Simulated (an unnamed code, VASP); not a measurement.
# MnFe10 (Fe(100)-(2x1)-Mn, hollow site): VASP beside the unnamed code

Aim: how closely do two programs agree when they are given the same cell, functional and k mesh? The structure shown is the end of the unnamed-code relaxation below.

Method: plane waves, with VASP 6.6.1 beside it; single point at LDA, in the unnamed code.

In doubt: warnings of the run leave room for a lower electronic state, so energies may not be the lowest and differences between runs may mislead.

## (1) The starting structure

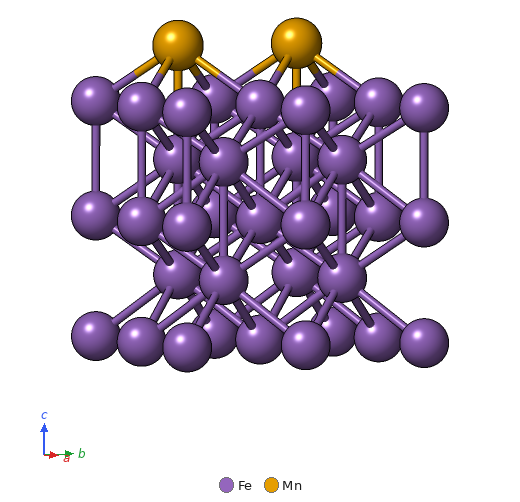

Start, viewed from the side, with the c axis up; iron purple, manganese orange. 1×2×1 cells are drawn. Some periodic images of atoms are drawn too.

The cell holds 11 atoms: 10 Fe and 1 Mn. Cell: a = 5.740 Å, b = 2.870 Å, c = 24.616 Å, α = 90.0°, β = 90.0°, γ = 90.0°. Vacuum lies along c.

## (2) the unnamed code: relaxation, LDA

The unnamed code runs on its default PAW (the set named soft_2) files.

This run makes the geometry at which the two programs are then compared.

Input file input.yaml:

```yaml
crystal:
  lattice:
    - [5.74, 0.0, 0.0]
    - [0.0, 2.87, 0.0]
    - [0.0, 0.0, 24.6160101279]
  atoms:
    - { symbol: Fe, position: [0.0, 0.0, 0.3453037253], spin: 2.5 }
    - { symbol: Fe, position: [0.5, 0.0, 0.3453037253], spin: 2.5 }
    - { symbol: Fe, position: [0.25, 0.5, 0.403599119], spin: 2.5 }
    - { symbol: Fe, position: [0.75, 0.5, 0.403599119], spin: 2.5 }
    - { symbol: Fe, position: [0.0, 0.0, 0.4618945126], spin: 2.5 }
    - { symbol: Fe, position: [0.5, 0.0, 0.4618945126], spin: 2.5 }
    - { symbol: Fe, position: [0.25, 0.5, 0.5201899062], spin: 2.5 }
    - { symbol: Fe, position: [0.75, 0.5, 0.5201899062], spin: 2.5 }
    - { symbol: Fe, position: [0.0, 0.0, 0.5784852999], spin: 2.5 }
    - { symbol: Fe, position: [0.5, 0.0, 0.5784852999], spin: 2.5 }
    - { symbol: Mn, position: [0.25, 0.5, 0.6546962747], spin: 3.5 }
magnetization:
  spin_polarized: true
kpoints:
  mp_grid: { grid: [5, 10, 1] }
hamiltonian:
  xc: lda
scf:
  occupations: { method: fermi_dirac, width: 0.1 }
  convergence: { dr2_threshold: 1.0e-08 }
efield:
  axis: 3
  dipole_correction: true
  ramp_position: 0.97
  ramp_width: 0.06
relax:
  f_tol: 0.015
  max_steps: 90
  constraints: [{ sites: [0, 1, 2, 3] }]
output:
  write_potential: true
  write_density: true
  volumetric_format: npy
```

On the command line:

```sh
dft run input.yaml --threads 4 --pin off --max-ram 6144MiB --backend cpu --events-out ev --progress --plain --runs-dir out
```

Numbers of over 12 decimals in the logs are rounded to 6 here.

The log of the run:

```text
Engine: dft, x86_64-unknown-linux-gnu
Pseudopotentials: kind: paw
Pseudopotential: Fe, paw, valence charge 16, recommended cutoff 420 eV (normal), Fe.paw
Pseudopotential: Mn, paw, valence charge 15, recommended cutoff 420 eV (normal), Mn.paw
Functional definition: SPW92
  exchange = slater_x
  correlation = pw_c
Crystal: 11 atoms, lattice volume = 405.519 Å³
Basis set: ecut = 420 eV, 7985 PW (Γ)
Bands: 123, of which v1, the nominal top of the filled ones, is band 88 counted from 1 (87 counted from 0)
Symmetry: 4 space group operations
k-points: 18 of 50
Non-local potential: Fe, projectors of the file, l = 0: 3, l = 1: 2, l = 2: 3, l = 3: 1
Non-local potential: Mn, projectors of the file, l = 0: 3, l = 1: 2, l = 2: 3, l = 3: 1
PAW form: soft (Blöchl's): semilocal exchange-correlation on the pseudo side does not see the compensation charge
PAW frozen core: Fe, regenerated for the run's functional, and the local potential with it (the file was generated under x = pbe(κ = 0.804, μ = 0.219515), c = pbe(β = 0.066725))
PAW frozen core: Mn, regenerated for the run's functional, and the local potential with it (the file was generated under x = pbe(κ = 0.804, μ = 0.219515), c = pbe(β = 0.066725))
PAW one-centre angular grid: Fe, 590 points (default); XC on 64 Gauss nodes
PAW one-centre angular grid: Mn, 590 points (default); XC on 64 Gauss nodes
Initial density: superposition of atomic densities (neutral atoms: chi_scale 0, normalization atom)
Starting moments: Σ|m| = 28.5 μB on 11 of 11 sites
Initial wavefunctions: pseudopotential atomic-orbital guess
Functional: x = slater, c = lda
SCF iter   1: F=—  HF=-48030.843128 eV  |F-HF|=—  |Δ(HF+E_count)|=         —  Δρ=4.21e-2 (↑1.98e-2 ↓4.21e-2)  dr2=3.95e1  dr2_m=1.66e0  M=28.076 μB ∫|m|=28.293 μB  β_m=1.00  ethr=3.10e-3  p=-0.000 e·Å  D=-2.60e-7 V/Å  ΔV_dip=0.00 eV  dr2_dipole=9.87e-1  V_vac-E_F(+/−)=7.58/7.58 eV  ⟨swp⟩=9.4  Hψ=22092  notcnv=0  defer=158
Mixer restart at iter 1: flushing history
efield: sawtooth ramp at fractional position 0.9700 (set: `efield.ramp_position`, or a place that a band, a saddle search or an elastic batch's reference lends), width 0.0600; the density the first Hamiltonian is built on has a dipole p = -0.000 e·Å; the dipole correction subtracts the counter field D = -2.60e-7 V/Å, which shifts the + side's vacuum level by +0.00 eV against the − side's; the planar-averaged density in the ramp window peaks in size at 3.6e-6 e/Å³
preconditioner: auto → LDOS  [metal: Δε(μ)=0.012 eV  Ē_g=6.266 eV  σ=0.100 eV  W_gap=0.03  n_scr=80 (ndim 8)  ℏωp=17.2 eV  f_vac=0.581  D(μ)=15.52/eV (n_scr^D=130)]
spin=Collinear: LDOS preconditioning applied to the charge; magnetization (m = ρ↑ − ρ↓) channel mixes plain (no charge-response kernel on spin).
SCF iter   2: F=—  HF=-48025.774349 eV  |F-HF|=—  |Δ(HF+E_count)|=    5.07e0  Δρ=1.39e-2 (↑1.39e-2 ↓1.02e-2)  dr2=6.77e0  dr2_m=2.73e-1  M=28.701 μB ∫|m|=29.211 μB  β_m=0.34  ethr=3.10e-3  p=0.036 e·Å  D=1.60e-2 V/Å  ΔV_dip=-0.39 eV  dr2_dipole=8.07e-2  V_vac-E_F(+/−)=5.72/6.11 eV  ⟨swp⟩=3.1  Hψ=8420  notcnv=0  defer=370
density mixer auto → msr1: a metal under ldos (density of states about μ 3.01 of a free-electron gas's, 80 screened modes)
SCF iter   3: F=—  HF=-48028.711391 eV  |F-HF|=—  |Δ(HF+E_count)|=    2.94e0  Δρ=6.94e-3 (↑6.94e-3 ↓5.26e-3)  dr2=5.99e-1  dr2_m=8.45e-2  M=28.819 μB ∫|m|=29.402 μB  β_m=0.43  ethr=3.10e-3  p=0.048 e·Å  D=2.12e-2 V/Å  ΔV_dip=-0.52 eV  dr2_dipole=8.82e-3  V_vac-E_F(+/−)=4.61/5.13 eV  ⟨swp⟩=2.1  Hψ=5751  notcnv=0  defer=380
SCF iter   4: F=—  HF=-48030.796504 eV  |F-HF|=—  |Δ(HF+E_count)|=    2.09e0  Δρ=4.24e-3 (↑4.24e-3 ↓3.81e-3)  dr2=1.22e-1  dr2_m=4.57e-2  M=29.034 μB ∫|m|=29.654 μB  β_m=0.72  ethr=3.42e-4  p=0.043 e·Å  D=1.94e-2 V/Å  ΔV_dip=-0.48 eV  dr2_dipole=3.70e-2  V_vac-E_F(+/−)=4.06/4.54 eV  ⟨swp⟩=2.5  Hψ=6903  notcnv=0  defer=374
SCF iter   5: F=—  HF=-48031.502186 eV  |F-HF|=—  |Δ(HF+E_count)|=         —  Δρ=4.97e-3 (↑4.97e-3 ↓3.69e-3)  dr2=7.73e-2  dr2_m=6.01e-2  M=29.645 μB ∫|m|=30.265 μB  β_m=0.72  ethr=6.97e-5  p=0.027 e·Å  D=1.19e-2 V/Å  ΔV_dip=-0.29 eV  dr2_dipole=1.49e-3  V_vac-E_F(+/−)=4.04/4.33 eV  ⟨swp⟩=2.4  Hψ=8423  notcnv=0  defer=363
SCF iter   6: F=—  HF=-48031.501125 eV  |F-HF|=—  |Δ(HF+E_count)|=   1.06e-3  Δρ=1.10e-3 (↑1.10e-3 ↓9.81e-4)  dr2=1.21e-2  dr2_m=1.27e-3  M=29.543 μB ∫|m|=30.174 μB  β_m=0.70  ethr=4.42e-5  p=0.022 e·Å  D=9.69e-3 V/Å  ΔV_dip=-0.24 eV  dr2_dipole=8.34e-4  V_vac-E_F(+/−)=4.00/4.24 eV  ⟨swp⟩=2.1  Hψ=7095  notcnv=0  defer=363
SCF iter   7: F=—  HF=-48031.505042 eV  |F-HF|=—  |Δ(HF+E_count)|=   3.92e-3  Δρ=1.06e-3 (↑1.06e-3 ↓3.73e-4)  dr2=4.43e-3  dr2_m=1.22e-3  M=29.563 μB ∫|m|=30.197 μB  β_m=0.61  ethr=6.89e-6  p=0.023 e·Å  D=1.04e-2 V/Å  ΔV_dip=-0.26 eV  dr2_dipole=2.17e-4  V_vac-E_F(+/−)=3.98/4.24 eV  ⟨swp⟩=2.4  Hψ=7994  notcnv=0  defer=361
[...]
SCF converged after 10 iterations
Magnetization: 25.9088 μB (100.4544 up, 74.5456 down)
Absolute magnetization: 26.4006 μB (∫|ρ↑−ρ↓|, with the PAW one-centre terms)
Spin contamination: 0.2762 ħ² per cell (⟨S²⟩ above its minimum at these occupations)
Per-site moments (μB) at R_I (Å): [(2.885823, 1.025266), (2.885823, 1.025266), (2.178871, 0.995335), (2.115304, 0.989651), (2.134117, 0.989651), (2.134117, 0.989651), (1.949040, 0.990113), (1.831659, 0.973156), (1.955947, 0.973156), (1.955947, 0.973156), (3.044779, 0.994851)]
Free energy (F): -48032.712308 eV
Harris-Foulkes:  -48032.712308 eV  (|F-HF|=5.69e-9)
Internal energy: -48032.226994 eV  (E = F + TS)
E sigma→0 (E₀):  -48032.469651 eV
Entropy (-TS):   -0.485314 eV (-44.119 meV/atom)
Fermi energy:    2.802631 eV
Dipole field:    D = -0.001736 V/Å  (p = -0.003891 e·Å, saw-weighted, corrected)
Work function:   Φ+ = 4.2542 eV   Φ− = 4.2115 eV
Levels:          The Fermi level and band energies are counted from a zero that moves with the ramp; work functions are not
--- Per-component energies (eV) ---
  E_band       = -5015.981672
  E_kinetic    = 3811.862926
  E_local      = -363261.228570  (includes V_loc(G=0)·N_el)
  E_nonlocal   = 2490.491750
  E_hartree    = 178449.062285
  E_xc         = -1275.239306
  E_vxc        = -1649.527880  (∫ρ·V_xc dr)
  E_paw        = -14310.945635  (= ΣΔE_a)
  E_vpaw       = -3305.466823  (= ΣTr[D̂ρ^β])
  E_aug_tail   = 0.008536  (compensation charges beyond the density's cutoff)
  E_efield     = 0.000003  (sawtooth field / dipole correction)
  E_vefield    = -0.231502  (∫n·V_field dr)
  E_ewald      = 146059.361707
  E_core_change = 4.399310  (= ΣΔE_core)
  E_smearing   = -0.485314  (= −TS)
  E_closure    = 0.000000  (closes the sum)
  Σ components = -48032.712308   (vs F -48032.712308, Δ=0.00e0)
--- Forces (eV/Å), atoms counted from 1 ---
  atom   1  Fe     0.02182413     0.00000000     1.05465582
  atom   2  Fe    -0.02182413     0.00000000     1.05465582
  atom   3  Fe     0.00000000     0.00000000    -1.16990663
  atom   4  Fe     0.00000000     0.00000000    -0.93690677
  atom   5  Fe     0.00067040     0.00000000     0.00088796
  atom   6  Fe    -0.00067040     0.00000000     0.00088796
  atom   7  Fe     0.00000000     0.00000000    -0.00105636
  atom   8  Fe     0.00000000     0.00000000    -0.00080353
  atom   9  Fe    -0.00077119     0.00000000    -0.00107059
  atom  10  Fe     0.00077119     0.00000000    -0.00107059
  atom  11  Mn     0.00000000     0.00000000     0.00015721
  max |Σ_I F_I| component: 4.30e-4 eV/Å
--- Band table (eV; the first three rows and the last of 36) ---
  k-point 0 ↑: bands = [... 84 lower, 1.5295, 1.6341, 1.6715, 1.6716, 1.7106, 1.8951, 1.9640, 1.9836, ... 31 higher]
  k-point 1 ↑: bands = [... 84 lower, 1.5490, 1.5952, 1.6371, 1.6950, 1.8261, 1.9101, 1.9336, 1.9901, ... 31 higher]
  k-point 2 ↑: bands = [... 84 lower, 1.6198, 1.6385, 1.6991, 1.7309, 1.8103, 1.8690, 1.9126, 1.9216, ... 31 higher]
  k-point 17 ↓: bands = [... 84 lower, 3.9598, 4.0378, 4.0687, 4.2025, 4.2029, 4.2635, 4.2788, 4.3285, ... 31 higher]
--- Relaxed structure (9 steps of the walk, 9 accepted, 0 SCFs on fresh bases) ---
  F+E_penalty+E_count = -48032.71230836 eV   max|allowed force component| = 1.071e-3 eV/Å
  atoms:
    - { symbol: Fe, position: [0.0, 0.0, 0.345304] }
    - { symbol: Fe, position: [0.5, 0.0, 0.345304] }
    - { symbol: Fe, position: [0.25, 0.5, 0.403599] }
    - { symbol: Fe, position: [0.750000, 0.5, 0.403599] }
    - { symbol: Fe, position: [-0.00201272, 0.0, 0.456105] }
    - { symbol: Fe, position: [0.502013, 0.0, 0.456105] }
    - { symbol: Fe, position: [0.25, 0.5, 0.509596] }
    - { symbol: Fe, position: [0.750000, 0.5, 0.512183] }
    - { symbol: Fe, position: [-0.00113382, 0.0, 0.561368] }
    - { symbol: Fe, position: [0.501134, 0.0, 0.561368] }
    - { symbol: Mn, position: [0.25, 0.5, 0.614013] }
```

The job ended after 9.2 min (4 threads of Intel Xeon Platinum 8488C (Sapphire Rapids), shared host; peak memory 2.5 GiB).

Reading the cycles: dr2 is the Hartree energy of the density residual (eV), the measure of convergence; HF is the Harris–Foulkes estimate of the energy, which meets the free energy F at convergence.

[end of part 1 of 2]

[Lines on the potential files, build, host, timing and source positions are cut from VASP's logs without a mark.]

[Logs are printed without paths, hosts, clocks, repeated set-up lines and the standing remarks that a program may print on its own settings, such as how far it seeks lower states.]

[Hosts, paths, dates, database ids (printed as entryN), source tags and the programs' standing remarks are cut or masked in the printed files.]
